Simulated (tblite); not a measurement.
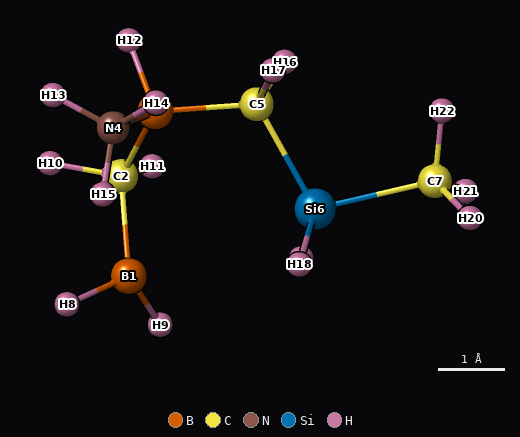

Figure 1. The input geometry (ball-and-stick view, seen at a tilt; atoms are numbered from 1 in the order of the input).

C3H15B2NSi: geometry relaxation

System: C3H15B2NSi.
Method: GFN2-xTB geometry optimisation, gas phase (tblite 0.8.0).

It belongs to a series of runs on one base structure; here: H on C replaced by BH2.

## The program's output
```
step      E/eV     max force
  0    -574.57861    3.208
  1    -575.01754    1.883
  2    -575.22456    1.206
  3    -575.31602    0.732
  4    -575.40040    0.418
  5    -575.42588    0.344
  6    -575.44401    0.265
  7    -575.45764    0.253
  8    -575.46996    0.264
  9    -575.48217    0.309
 10    -575.49352    0.290
 11    -575.50150    0.177
 12    -575.50676    0.179
 13    -575.51142    0.191
 14    -575.51670    0.223
 15    -575.52254    0.236
 16    -575.52834    0.197
 17    -575.53355    0.166
 18    -575.53826    0.167
 19    -575.54234    0.157
 20    -575.54547    0.135
 21    -575.54793    0.131
 22    -575.55021    0.133
 23    -575.55257    0.123
 24    -575.55499    0.125
 25    -575.55727    0.105
 26    -575.55920    0.113
 27    -575.56074    0.107
 28    -575.56200    0.095
 29    -575.56319    0.090
 30    -575.56437    0.089
 31    -575.56551    0.084
 32    -575.56663    0.078
 33    -575.56789    0.095
 34    -575.56959    0.133
 35    -575.57200    0.171
 36    -575.57486    0.155
 37    -575.57736    0.105
 38    -575.57934    0.111
 39    -575.58135    0.139
 40    -575.58393    0.152
 41    -575.58747    0.149
 42    -575.59179    0.168
 43    -575.59637    0.176
 44    -575.60114    0.167
 45    -575.60638    0.212
 46    -575.61252    0.216
 47    -575.61890    0.200
 48    -575.59433    0.829
 49    -575.62626    0.150
 50    -575.62921    0.121
 51    -575.63658    0.148
 52    -575.63937    0.126
 53    -575.64501    0.140
 54    -575.64711    0.118
 55    -575.64922    0.095
 56    -575.65073    0.083
 57    -575.65245    0.100
 58    -575.65368    0.081
 59    -575.65478    0.070
 60    -575.65568    0.063
 61    -575.65655    0.070
 62    -575.65744    0.069
 63    -575.65835    0.067
 64    -575.65918    0.057
 65    -575.65984    0.051
 66    -575.66036    0.050
 67    -575.66087    0.041
 68    -575.66133    0.046
 69    -575.66172    0.039
 70    -575.66207    0.046
 71    -575.66252    0.060
 72    -575.66320    0.067
 73    -575.66402    0.069
 74    -575.66471    0.054
 75    -575.66523    0.056
 76    -575.66573    0.052
 77    -575.66646    0.071
 78    -575.66750    0.079
 79    -575.66865    0.080
 80    -575.66944    0.053
 81    -575.66989    0.041
 82    -575.67020    0.041
 83    -575.67063    0.039
 84    -575.67100    0.032
 85    -575.67122    0.030
 86    -575.67141    0.033
 87    -575.67164    0.031
 88    -575.67192    0.040
 89    -575.67216    0.036
 90    -575.67230    0.024
 91    -575.67239    0.022
 92    -575.67249    0.022
 93    -575.67261    0.029
 94    -575.67274    0.032
 95    -575.67287    0.024
 96    -575.67300    0.033
 97    -575.67315    0.040
 98    -575.67331    0.036
 99    -575.67346    0.037
100    -575.67357    0.024
101    -575.67367    0.022
102    -575.67377    0.027
103    -575.67393    0.040
104    -575.67412    0.044
105    -575.67427    0.027
106    -575.67437    0.024
107    -575.67444    0.020
108    -575.67451    0.024
109    -575.67458    0.022
110    -575.67464    0.019
111    -575.67470    0.022
112    -575.67477    0.024
113    -575.67487    0.027
114    -575.67500    0.036
115    -575.67513    0.032
116    -575.67521    0.019
117    -575.67527    0.021
118    -575.67536    0.024
119    -575.67552    0.047
120    -575.67571    0.054
121    -575.67591    0.041
122    -575.67611    0.038
123    -575.67632    0.041
124    -575.67655    0.037
125    -575.67677    0.037
126    -575.67695    0.037
127    -575.67712    0.039
128    -575.67720    0.065
129    -575.67739    0.032
130    -575.67748    0.016
131    -575.67759    0.025
132    -575.67764    0.028
133    -575.67771    0.022
134    -575.67776    0.013
135    -575.67779    0.011
136    -575.67782    0.015
137    -575.67785    0.015
138    -575.67787    0.009
```

## Trajectory as extended XYZ (Å, eV, eV/Å), 5 of the 139 frames kept, from step=0 to step=138
```
22
Properties=species:S:1:pos:R:3:forces:R:3 step=0 energy=-574.57861
B    -1.5488   -1.4536    0.8415   -1.6310  -1.1210  -1.4620
C    -1.6820   -0.7689   -0.6054   -0.8030  -1.6480   1.4460
B    -1.0360    0.6746   -0.6378   -0.5940   0.2220  -3.1450
N    -1.5491    1.5861    0.4830   -0.9840   1.0880   1.5690
C     0.5256    0.6978   -0.7296    1.1630   1.1250  -0.2390
Si    1.3827   -0.4758    0.3979    0.7370  -1.0210   0.4330
C     3.2218   -0.3110    0.0181    0.9680   0.5060  -0.1970
H    -2.4435   -1.2203    1.6012    0.7720   0.3460   0.2610
H    -1.1615   -2.5793    0.8509    0.2260   0.5410   0.4250
H    -2.7766   -0.6469   -0.7848    0.5920  -0.1320   0.0030
H    -1.3033   -1.4467   -1.3901   -0.0670   0.5870   0.3070
H    -1.4536    1.1825   -1.6516   -0.1060   0.4440  -0.2290
H    -2.4602    1.9942    0.1566    1.1780  -0.3280   0.6980
H    -0.8207    2.3218    0.6366   -1.0200  -0.6870   0.0780
H    -1.7170    0.9975    1.3263    0.2100   0.7260  -0.5640
H     0.8820    0.5002   -1.7597   -0.2220   0.1360   0.4620
H     0.8737    1.7394   -0.4932    0.0020  -0.5400  -0.3080
H     1.2389   -0.1412    1.8229   -0.2270   0.0500   0.2370
H     1.0354   -1.8870    0.1595    0.0740   0.1570   0.1110
H     3.8239   -0.1287    0.9453   -0.3820  -0.4410  -1.0270
H     3.5875   -1.1917   -0.5486    0.0210   0.6570   0.6410
H     3.3708    0.5762   -0.6399    0.0940  -0.6670   0.4970
22
Properties=species:S:1:pos:R:3:forces:R:3 step=34 energy=-575.56959
B    -1.7692   -1.4846    0.7379    0.0130  -0.0150   0.0200
C    -1.8364   -0.8084   -0.6560   -0.0120   0.0090   0.0530
B    -1.1009    0.6688   -0.7955   -0.0810  -0.0150   0.0570
N    -1.5805    1.5262    0.5416    0.0310  -0.0300  -0.0440
C     0.5254    0.6603   -0.7974    0.0030  -0.0250   0.0010
Si    1.4811   -0.4713    0.3773    0.0860   0.0140   0.0210
C     3.3537   -0.2722    0.0616    0.0320   0.0030   0.0000
H    -2.2560   -0.9602    1.6871    0.0230  -0.0650  -0.0750
H    -1.2889   -2.5380    0.9234   -0.0190   0.0200  -0.0300
H    -2.8897   -0.6128   -0.8827    0.0140   0.0100  -0.0080
H    -1.4638   -1.4470   -1.4578   -0.0150   0.0300   0.0600
H    -1.5336    1.2974   -1.7098   -0.0190   0.0440  -0.1240
H    -2.5148    1.8897    0.3900    0.0050  -0.0130   0.0340
H    -0.9334    2.2850    0.7230    0.0210   0.0030   0.0080
H    -1.5910    0.8634    1.3116    0.0420   0.0250   0.0120
H     0.8586    0.4108   -1.8071   -0.0250  -0.0400  -0.0450
H     0.8806    1.6868   -0.6493    0.0160   0.0320   0.0000
H     1.2357   -0.0766    1.7850   -0.0590   0.0110   0.0340
H     1.1681   -1.8937    0.2296   -0.0200  -0.0120   0.0110
H     3.9108   -0.2069    0.9905   -0.0030  -0.0110   0.0240
H     3.7531   -1.1176   -0.4902   -0.0100  -0.0040  -0.0170
H     3.5809    0.6201   -0.5135   -0.0220   0.0280   0.0080
22
Properties=species:S:1:pos:R:3:forces:R:3 step=69 energy=-575.66172
B    -1.8119   -1.5541    0.6156    0.0250   0.0170   0.0070
C    -1.9834   -0.7404   -0.6910   -0.0110  -0.0080  -0.0120
B    -1.1217    0.6636   -0.8166    0.0030  -0.0190  -0.0180
N    -1.3367    1.4746    0.5996    0.0100  -0.0130  -0.0280
C     0.4898    0.4760   -0.9815    0.0160  -0.0180   0.0120
Si    1.4424   -0.4003    0.3982    0.0180   0.0150   0.0240
C     3.3194   -0.1394    0.2196   -0.0020   0.0040  -0.0090
H    -2.1633   -1.0970    1.6451   -0.0040  -0.0010   0.0270
H    -1.3828   -2.6446    0.6363    0.0060   0.0010  -0.0140
H    -3.0321   -0.4376   -0.7742    0.0160   0.0280   0.0150
H    -1.7687   -1.3313   -1.5808   -0.0090  -0.0070  -0.0020
H    -1.5730    1.3815   -1.6586   -0.0090   0.0290  -0.0120
H    -2.3257    1.5867    0.7908   -0.0350   0.0070  -0.0160
H    -0.8778    2.3772    0.5405   -0.0140  -0.0010   0.0300
H    -0.9091    0.9108    1.3281    0.0060   0.0030  -0.0080
H     0.6777   -0.0660   -1.9107    0.0050  -0.0080   0.0120
H     0.9454    1.4606   -1.1431   -0.0010  -0.0140   0.0030
H     1.0892    0.1955    1.7232   -0.0040   0.0060   0.0130
H     1.1772   -1.8358    0.5056    0.0120  -0.0160  -0.0110
H     3.8366   -0.3851    1.1423   -0.0060  -0.0120  -0.0150
H     3.7360   -0.7660   -0.5634   -0.0140   0.0090  -0.0070
H     3.5622    0.8904   -0.0259   -0.0070  -0.0010   0.0100
22
Properties=species:S:1:pos:R:3:forces:R:3 step=104 energy=-575.67412
B    -1.7772   -1.5604    0.5790    0.0090  -0.0020  -0.0010
C    -2.0458   -0.7049   -0.6817   -0.0110  -0.0050  -0.0020
B    -1.1091    0.6495   -0.8317    0.0040   0.0090  -0.0030
N    -1.3410    1.4906    0.5641   -0.0010   0.0100   0.0430
C     0.4954    0.3963   -0.9635    0.0110   0.0030  -0.0170
Si    1.4495   -0.4144    0.4547   -0.0020   0.0100   0.0010
C     3.3136   -0.1052    0.2372    0.0140   0.0060  -0.0050
H    -2.0696   -1.1551    1.6483    0.0030   0.0060   0.0040
H    -1.3152   -2.6351    0.5207    0.0040  -0.0150   0.0040
H    -3.0732   -0.3287   -0.6643    0.0020   0.0040  -0.0010
H    -1.9445   -1.2751   -1.6042    0.0030   0.0020   0.0010
H    -1.5187    1.3684   -1.6949   -0.0040  -0.0020  -0.0130
H    -2.3368    1.5811    0.7364    0.0080   0.0180  -0.0140
H    -0.9042    2.4046    0.5055   -0.0040  -0.0120  -0.0020
H    -0.9158    0.9502    1.3118    0.0070  -0.0140  -0.0190
H     0.6678   -0.2149   -1.8521   -0.0060   0.0010  -0.0050
H     0.9842    1.3511   -1.1924   -0.0140  -0.0040  -0.0020
H     1.0831    0.2060    1.7624    0.0010   0.0030   0.0180
H     1.2398   -1.8562    0.5928   -0.0080  -0.0180   0.0020
H     3.8816   -0.5077    1.0703   -0.0090   0.0040  -0.0020
H     3.6859   -0.5762   -0.6682   -0.0050   0.0130   0.0080
H     3.5398    0.9553    0.1689   -0.0030  -0.0160   0.0040
22
Properties=species:S:1:pos:R:3:forces:R:3 step=138 energy=-575.67787
B    -1.7267   -1.5836    0.5770   -0.0050   0.0010  -0.0040
C    -2.0502   -0.7115   -0.6609    0.0000   0.0080  -0.0040
B    -1.1177    0.6409   -0.8467   -0.0040  -0.0040   0.0000
N    -1.3273    1.5028    0.5403   -0.0010  -0.0040  -0.0020
C     0.4864    0.3872   -0.9785   -0.0030  -0.0040  -0.0030
Si    1.4291   -0.4095    0.4560    0.0070   0.0060  -0.0010
C     3.2926   -0.0818    0.2596    0.0030   0.0010  -0.0020
H    -1.9203   -1.1699    1.6661   -0.0010   0.0020   0.0010
H    -1.3273   -2.6813    0.4871    0.0040  -0.0050  -0.0040
H    -3.0729   -0.3295   -0.5842    0.0010  -0.0010   0.0070
H    -2.0058   -1.2750   -1.5921    0.0040   0.0050   0.0030
H    -1.5333    1.3441   -1.7204    0.0020   0.0010   0.0060
H    -2.3009    1.7671    0.6431   -0.0060   0.0050   0.0020
H    -0.7332    2.3246    0.5312    0.0000   0.0050   0.0020
H    -1.0557    0.8846    1.2988   -0.0040  -0.0030   0.0000
H     0.6600   -0.2357   -1.8585    0.0010  -0.0050  -0.0050
H     0.9730    1.3400   -1.2189    0.0020  -0.0040  -0.0010
H     1.0525    0.2044    1.7629   -0.0010   0.0020   0.0010
H     1.2244   -1.8543    0.5841    0.0010  -0.0020   0.0020
H     3.8635   -0.5636    1.0473   -0.0030   0.0020  -0.0010
H     3.6600   -0.4603   -0.6896    0.0050  -0.0020   0.0060
H     3.5192    0.9798    0.2956   -0.0040  -0.0030  -0.0030
```

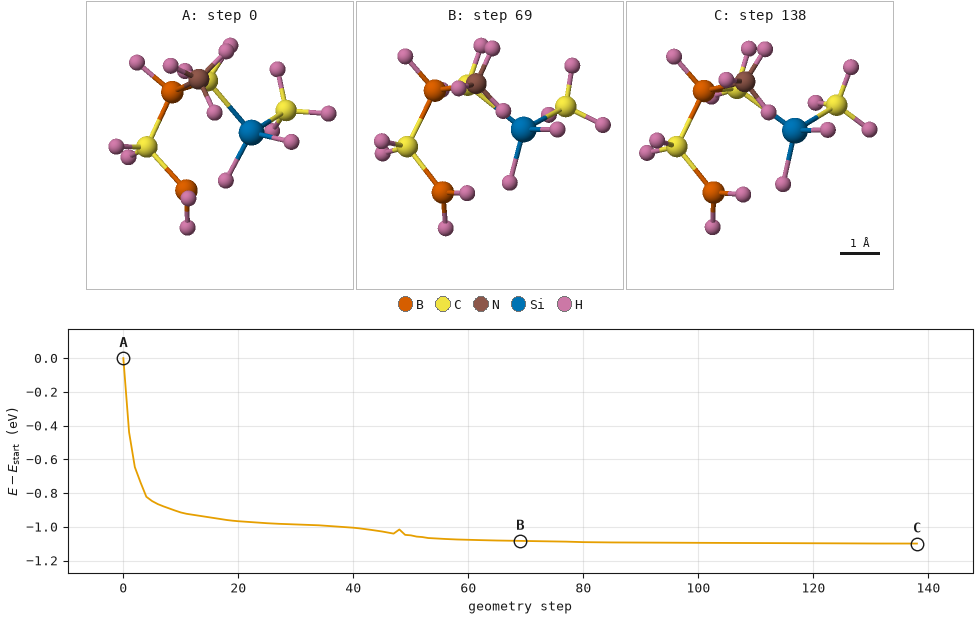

Figure 2. Frames of the relaxation (ball-and-stick view, seen at a tilt) above the curves, on which the letters mark them (steps are counted from 0).

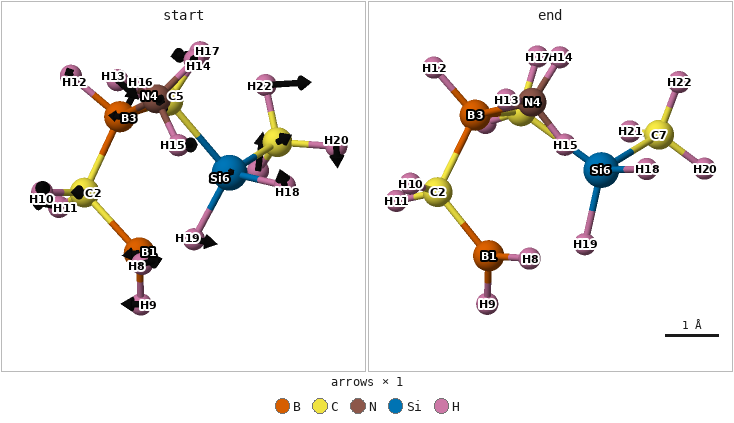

Figure 3. Before (left) and after (right) the relaxation, at one scale (ball-and-stick view, seen at a tilt). The black arrows give the displacements, at true length. Over 138 geometry steps the energy falls by 1.099 eV. Largest force component: 3.1 eV/Å at the start, 0.008 eV/Å at the end. H22 moves most after the best rigid fit: 1.04 Å. Largest moves by element: H 1.04 Å, C 0.40 Å, B 0.34 Å, N 0.24 Å, Si 0.11 Å. Among the contacts that change: B3–N4 1.533 → 1.646 Å, C2–B3 1.582 → 1.653 Å, B3–C5 1.564 → 1.629 Å, B1–C2 1.606 → 1.548 Å. Among the angles that change: C2–B3–N4 113.0° → 105.2°, C2–B1–H9 115.9° → 122.5°, C2–B3–H12 105.0° → 111.5°. (Atoms are counted from 1 in the order of the input.)

This output came from the following input.

## Input
```
{"job": {"kind": "relax", "xc": "GFN2-xTB", "basis": "xTB"}, "charge": 0, "multiplicity": 1}
B     -1.548800    -1.453600     0.841500
C     -1.682000    -0.768900    -0.605400
B     -1.036000     0.674600    -0.637800
N     -1.549100     1.586100     0.483000
C      0.525600     0.697800    -0.729600
Si     1.382700    -0.475800     0.397900
C      3.221800    -0.311000     0.018100
H     -2.443500    -1.220300     1.601200
H     -1.161500    -2.579300     0.850900
H     -2.776600    -0.646900    -0.784800
H     -1.303300    -1.446700    -1.390100
H     -1.453600     1.182500    -1.651600
H     -2.460200     1.994200     0.156600
H     -0.820700     2.321800     0.636600
H     -1.717000     0.997500     1.326300
H      0.882000     0.500200    -1.759700
H      0.873700     1.739400    -0.493200
H      1.238900    -0.141200     1.822900
H      1.035400    -1.887000     0.159500
H      3.823900    -0.128700     0.945300
H      3.587500    -1.191700    -0.548600
H      3.370800     0.576200    -0.639900
```

The first line tells a small driver script what to run in tblite; the rest is the geometry in Å.

Run as:
```bash
OMP_NUM_THREADS=1 python <driver script> task.json out
```

## Results in brief

| quantity | value |
| --- | --- |
| outcome | converged |
| total energy | −575.6779 eV |
| hardware | 1 CPU thread, shared host |
| wall time | 0.87 s |
| peak memory | 0.18 GiB |

Hardware used: one thread of Intel Xeon 6975P-C. The machine was shared with other jobs.
